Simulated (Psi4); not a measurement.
**Single-point calculation of RuH6 (charge −4)**

- system: RuH6, charge −4
- method: PBE0/def2-TZVP, RKS, core potentials def2 (Psi4 1.11)

The geometry comes from this level: GFN2-xTB.

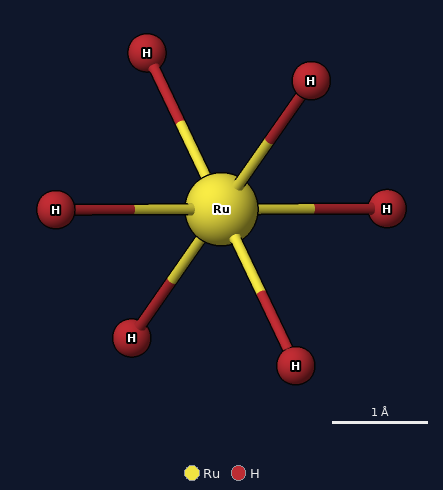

Fig. 1: The structure (ball-and-stick view, seen at an oblique angle). Sticks mark near contacts.

**The input (input.json)**
```
{
  "schema_name": "qcschema_input",
  "schema_version": 1,
  "molecule": {
    "schema_name": "qcschema_molecule",
    "schema_version": 2,
    "symbols": ["Ru", "H", "H", "H", "H", "H", "H"],
    "geometry": [-7.559e-05, 0.00054802, 0.0, -0.03463868, -0.0199933, 4.02800793, 0.03909843, 0.02284679, -4.02793234, 4.02785675, 0.01111159, 0.0351867, -4.02808352, -0.01526899, -0.03650951, -0.0151934, 4.02849926, 0.02284679, 0.0110549, -4.02772447, -0.02158067],
    "molecular_charge": -4,
    "molecular_multiplicity": 1,
    "fix_symmetry": "c1",
    "fix_com": true,
    "fix_orientation": true
  },
  "driver": "energy",
  "model": {
    "method": "pbe0",
    "basis": "def2-TZVP"
  },
  "keywords": {
    "puream": true,
    "e_convergence": 1e-09,
    "d_convergence": 1e-08,
    "scf_type": "pk",
    "dft_radial_points": 99,
    "dft_spherical_points": 590,
    "scf_properties": ["MAYER_INDICES", "WIBERG_LOWDIN_INDICES", "DIPOLE"]
  }
}
```

Machine: 1 thread of Intel Xeon @ 2.60GHz (Ice Lake), 24 GiB of memory available, shared host.

Run as:
```bash
psi4 --qcschema input.json -n 1 --memory 1600MB
```

**What the program printed**
```
Psi4 1.11 release

   => Loading Basis Set <=

    Name: DEF2-TZVP
    Role: ORBITAL
    Keyword: BASIS

    !!!  WARNING: ECP capability is in beta. Please check occupations closely.  !!!

         ---------------------------------------------------------
                                   SCF
                              RKS Reference
                        1 Threads,   1525 MiB Core
         ---------------------------------------------------------

  ==> Geometry <==

    Molecular point group: c1
    Full point group: C1

    Geometry (in Bohr), charge = -4, multiplicity = 1:

       Center              X                  Y                   Z               Mass
    ------------   -----------------  -----------------  -----------------  -----------------
         RU          -0.000075590000     0.000548020000     0.000000000000   101.904344100000
         H           -0.034638680000    -0.019993300000     4.028007930000     1.007825032230
         H            0.039098430000     0.022846790000    -4.027932340000     1.007825032230
         H            4.027856750000     0.011111590000     0.035186700000     1.007825032230
         H           -4.028083520000    -0.015268990000    -0.036509510000     1.007825032230
         H           -0.015193400000     4.028499260000     0.022846790000     1.007825032230
         H            0.011054900000    -4.027724470000    -0.021580670000     1.007825032230

  Running in c1 symmetry.

  Rotational constants: A =      0.92045  B =      0.92033  C =      0.92013 [cm^-1]
  Rotational constants: A =  27594.46469  B =  27590.86802  C =  27584.66239 [MHz]
  Nuclear repulsion =   26.310951674440989

  Charge       = -4
  Multiplicity = 1
  Electrons    = 26
  Nalpha       = 13
  Nbeta        = 13

  ==> Algorithm <==

  SCF Algorithm Type is PK.
  DIIS enabled.
  MOM disabled.
  Fractional occupation disabled.
  Guess Type is SAD.
  Energy threshold   = 1.00e-09
  Density threshold  = 1.00e-08
  Integral threshold = 1.00e-12

  ==> Primary Basis <==

  Basis Set: DEF2-TZVP
    Blend: DEF2-TZVP
    Number of shells: 38
    Number of basis functions: 76
    Number of Cartesian functions: 82
    Spherical Harmonics?: true
    Max angular momentum: 3

  Core potential: DEF2-TZVP
    Number of shells: 4
    Number of ECP primitives: 14
    Number of ECP core electrons: 28
    Max angular momentum: 3

  ==> DFT Potential <==

   => LibXC <=

    Version 7.1.2

   => Composite Functional: PBE0 <=

    PBE0 Hyb-GGA Exchange-Correlation Functional

    Deriv               =              1
    GGA                 =           TRUE
    Meta                =          FALSE

    Exchange Hybrid     =           TRUE
    MP2 Hybrid          =          FALSE

   => Exchange Functionals <=

    0.7500   Perdew, Burke & Ernzerhof

   => Exact (HF) Exchange <=

    0.2500               HF

   => Correlation Functionals <=

    1.0000   Perdew, Burke & Ernzerhof

   => LibXC Density Thresholds  <==

    XC_HYB_GGA_XC_PBEH:  1.00E-15

   => Molecular Quadrature <=

    Radial Scheme          =       TREUTLER
    Pruning Scheme         =           NONE
    Nuclear Scheme         =       TREUTLER

    Blocking Scheme        =         OCTREE
    BS radius alpha        =              1
    Pruning alpha          =              1
    Radial Points          =             99
    Spherical Points       =            590
    Total Points           =         395895
    Total Blocks           =           2861
    Max Points             =            256
    Max Functions          =             76
    Weights Tolerance      =       1.00E-15

  ==> Integral Setup <==

  Using in-core PK algorithm.
   Calculation information:
      Number of atoms:                   7
      Number of AO shells:              38
      Number of primitives:             56
      Number of atomic orbitals:        82
      Number of basis functions:        76

      Integral cutoff                 1.00e-12
      Number of threads:                 1

  Performing in-core PK
  Using 8564402 doubles for integral storage.
  We computed 264374 shell quartets total.
  Whereas there are 274911 unique shell quartets.

  ==> DiskJK: Disk-Based J/K Matrices <==

    J tasked:                  Yes
    K tasked:                  Yes
    wK tasked:                  No
    Memory [MiB]:              388
    Schwarz Cutoff:          1E-12

  Cached 100.0% of DFT collocation blocks in 0.738 [GiB].

  Minimum eigenvalue in the overlap matrix is 1.0494904811E-02.
  Reciprocal condition number of the overlap matrix is 2.2794585811E-03.
    Using symmetric orthogonalization.

  ==> Pre-Iterations <==

  SCF Guess: Superposition of Atomic Densities via on-the-fly atomic UHF (no occupation information).

   -------------------------
    Irrep   Nso     Nmo
   -------------------------
     A         76      76
   -------------------------
    Total      76      76
   -------------------------

  ==> Iterations <==

                        Total Energy        Delta E     RMS |[F,P]|

   @RKS iter SAD:   -97.58159122284661   -9.75816e+01   0.00000e+00
   @RKS iter   1:   -97.12688120415072    4.54710e-01   5.19906e-03 ADIIS/DIIS
   @RKS iter   2:   -90.19608529472632    6.93080e+00   2.99726e-02 ADIIS/DIIS
   @RKS iter   3:   -97.28051602236256   -7.08443e+00   6.92990e-03 ADIIS/DIIS
   @RKS iter   4:   -97.33684119148599   -5.63252e-02   4.56999e-03 ADIIS/DIIS
   @RKS iter   5:   -97.32934077360790    7.50042e-03   4.94224e-03 ADIIS/DIIS
   @RKS iter   6:   -97.39543981302164   -6.60990e-02   2.06378e-04 ADIIS/DIIS
   @RKS iter   7:   -97.39578136466520   -3.41552e-04   1.17865e-04 ADIIS/DIIS
   @RKS iter   8:   -97.39584916843297   -6.78038e-05   1.44725e-05 DIIS
   @RKS iter   9:   -97.39585799825520   -8.82982e-06   1.04370e-05 DIIS
   @RKS iter  10:   -97.39586057684998   -2.57859e-06   3.12445e-06 DIIS
   @RKS iter  11:   -97.39586101925373   -4.42404e-07   1.16109e-06 DIIS
   @RKS iter  12:   -97.39586111415032   -9.48966e-08   4.14754e-07 DIIS
   @RKS iter  13:   -97.39586111651991   -2.36959e-09   1.59448e-07 DIIS
   @RKS iter  14:   -97.39586111671753   -1.97616e-10   3.66271e-08 DIIS
   @RKS iter  15:   -97.39586111672267   -5.14433e-12   5.95673e-09 DIIS
  Energy and wave function converged.

  ==> Post-Iterations <==

   Electrons on quadrature grid:
      Ntotal   =   25.9999993327 ; deviation = -6.673e-07

    Orbital Energies [Eh]
    ---------------------

    Doubly Occupied:

       1A     -2.297403     2A     -1.129460     3A     -1.129456
       4A     -1.129449     5A      0.362920     6A      0.421766
       7A      0.421767     8A      0.427075     9A      0.427088
      10A      0.427109    11A      0.503997    12A      0.504000
      13A      0.504005

    Virtual:

      14A      0.613588    15A      0.613590    16A      0.613594
      17A      0.659129    18A      0.659130    19A      0.664453
      20A      0.813308    21A      0.862153    22A      0.862175
      23A      0.862188    24A      0.940331    25A      0.940332
      26A      1.063967    27A      1.063970    28A      1.063977
      29A      1.079001    30A      1.079077    31A      1.079120
      32A      1.085781    33A      1.405654    34A      1.405658
      35A      1.991843    36A      1.991855    37A      1.991857
      38A      2.156893    39A      2.156896    40A      2.156899
      41A      2.163181    42A      2.163181    43A      2.163182
      44A      2.321048    45A      2.325222    46A      2.325262
      47A      2.325285    48A      2.360453    49A      2.360494
      50A      2.360518    51A      2.383386    52A      2.383506
      53A      2.383577    54A      2.493197    55A      2.493216
      56A      2.637017    57A      2.643904    58A      2.643907
      59A      2.643908    60A      2.665192    61A      2.665209
      62A      2.665219    63A      2.719596    64A      2.719603
      65A      2.719614    66A      2.773025    67A      2.810999
      68A      2.811012    69A      3.255510    70A      3.255616
      71A      3.255676    72A      3.293946    73A      3.293956
      74A      3.324147    75A     28.784642    76A     97.466501

    Final Occupation by Irrep:
              A
    DOCC [    13 ]
    NA   [    13 ]
    NB   [    13 ]

  @RKS Final Energy:   -97.39586111672267

   => Energetics <=

    Nuclear Repulsion Energy =             26.3109516744409895
    One-Electron Energy =                -237.2515583528961258
    Two-Electron Energy =                 123.2231803638815251
    DFT Exchange-Correlation Energy =      -9.6784348021490612
    Empirical Dispersion Energy =           0.0000000000000000
    VV10 Nonlocal Energy =                  0.0000000000000000
    Total Energy =                        -97.3958611167226707

Computation Completed

Properties will be evaluated at   0.000000,   0.000000,   0.000000 [a0]

Properties computed using the SCF density matrix

 Multipole Moments:

 ------------------------------------------------------------------------------------
     Multipole            Electronic (a.u.)      Nuclear  (a.u.)        Total (a.u.)
 ------------------------------------------------------------------------------------

 L = 1.  Multiply by 2.5417464519 to convert [e a0] to [Debye]
 Dipole X            :          0.0013650           -0.0011150            0.0002500
 Dipole Y            :         -0.0092041            0.0082392           -0.0009649
 Dipole Z            :         -0.0000413            0.0000189           -0.0000224
 Magnitude           :                                                    0.0009970

 ------------------------------------------------------------------------------------

  Mayer Bond Indices:

  Irrep: 1 Size: 7 x 7

                 1                   2                   3                   4                   5

    1     0.00000000000000     0.88176000536801     0.88176234374536     0.88179253903690     0.88174351964015
    2     0.88176000536801     0.00000000000000    -0.01044408334256    -0.01227189705715    -0.01223661231795
    3     0.88176234374536    -0.01044408334256     0.00000000000000    -0.01231418220890    -0.01222851391630
    4     0.88179253903690    -0.01227189705715    -0.01231418220890     0.00000000000000    -0.01044492427680
    5     0.88174351964015    -0.01223661231795    -0.01222851391630    -0.01044492427680     0.00000000000000
    6     0.88168146199512    -0.01229597965881    -0.01225809410998    -0.01220960396639    -0.01225459044484
    7     0.88184074971424    -0.01224537625350    -0.01224993761570    -0.01226505362033    -0.01232205875339

                 6                   7

    1     0.88168146199512     0.88184074971424
    2    -0.01229597965881    -0.01224537625350
    3    -0.01225809410998    -0.01224993761570
    4    -0.01220960396639    -0.01226505362033
    5    -0.01225459044484    -0.01232205875339
    6     0.00000000000000    -0.01044415639531
    7    -0.01044415639531     0.00000000000000

  Atomic Valences:

 #  #
 Irrep: 1
      1:    5.290580619499774
      2:    0.822266056738042
      3:    0.822267532551912
      4:    0.822286877907346
      5:    0.822256819930884
      6:    0.822219037419789
      7:    0.822314167076013

  Wiberg Bond Indices using Orthogonal Lowdin Orbitals:

  Irrep: 1 Size: 7 x 7

                 1                   2                   3                   4                   5

    1     0.00000000000000     0.94011127609789     0.94011456382599     0.94012855150101     0.94011119943429
    2     0.94011127609789     0.00000000000000     0.00249556573891     0.00261120749142     0.00260611717577
    3     0.94011456382599     0.00249556573891     0.00000000000000     0.00261601205685     0.00260572228109
    4     0.94012855150101     0.00261120749142     0.00261601205685     0.00000000000000     0.00249535248058
    5     0.94011119943429     0.00260611717577     0.00260572228109     0.00249535248058     0.00000000000000
    6     0.94012472683919     0.00261406675542     0.00260990251248     0.00260348538161     0.00260928372617
    7     0.94010144904818     0.00260722906561     0.00260723177044     0.00260960085023     0.00261671481318

                 6                   7

    1     0.94012472683919     0.94010144904818
    2     0.00261406675542     0.00260722906561
    3     0.00260990251248     0.00260723177044
    4     0.00260348538161     0.00260960085023
    5     0.00260928372617     0.00261671481318
    6     0.00000000000000     0.00249554566825
    7     0.00249554566825     0.00000000000000

  Atomic Valences:

 #  #
 Irrep: 1
      1:    5.640691766746552
      2:    0.953045462325012
      3:    0.953048998185762
      4:    0.953064209761709
      5:    0.953044389911087
      6:    0.953057010883120
      7:    0.953037771215896

	total time  =         15 seconds =       0.25 minutes

    Psi4 run time: 0:00:15.01
```

**File result.json**
```
{
 "driver": "energy",
 "model": {
  "method": "pbe0",
  "basis": "def2-TZVP"
 },
 "success": true,
 "return_result": -97.39586111672267,
 "properties": {
  "calcinfo_nbasis": 76,
  "calcinfo_nmo": 76,
  "calcinfo_nalpha": 13,
  "calcinfo_nbeta": 13,
  "calcinfo_natom": 7,
  "nuclear_repulsion_energy": 26.31095167444099,
  "return_energy": -97.39586111672267,
  "scf_one_electron_energy": -237.25155835289613,
  "scf_two_electron_energy": 123.22318036388153,
  "scf_xc_energy": -9.678434802149061,
  "scf_dipole_moment": [0.0002500024982885936, -0.000964889151544579, -2.238026676285379e-05],
  "scf_total_energy": -97.39586111672267,
  "scf_iterations": 15
 }
}
```

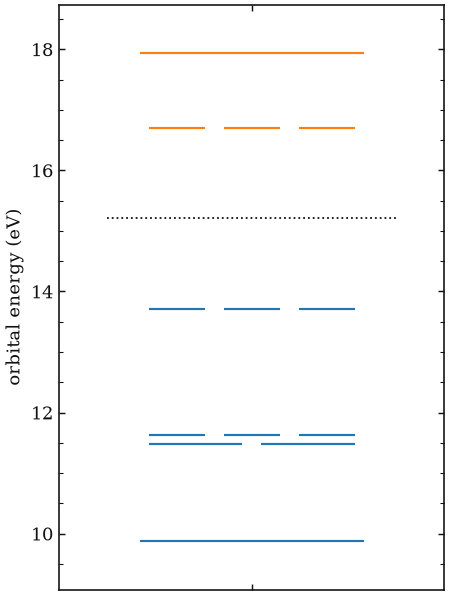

Fig. 2: Orbital energies near the frontier; the dotted line parts filled from empty levels, and levels within 0.02 eV of each other stand side by side. Highest filled 13.71 eV, lowest empty 16.70 eV, 2.99 eV apart.

**Results in brief**

```tsv
quantity	value
outcome	converged
total energy	−97.395861 hartree
basis functions	76
HOMO	13.71 eV
LUMO	16.70 eV
wall time	17 s
peak memory	1.1 GiB
```

**Remarks**

The record of the run, not the program, notes: unbound anion.
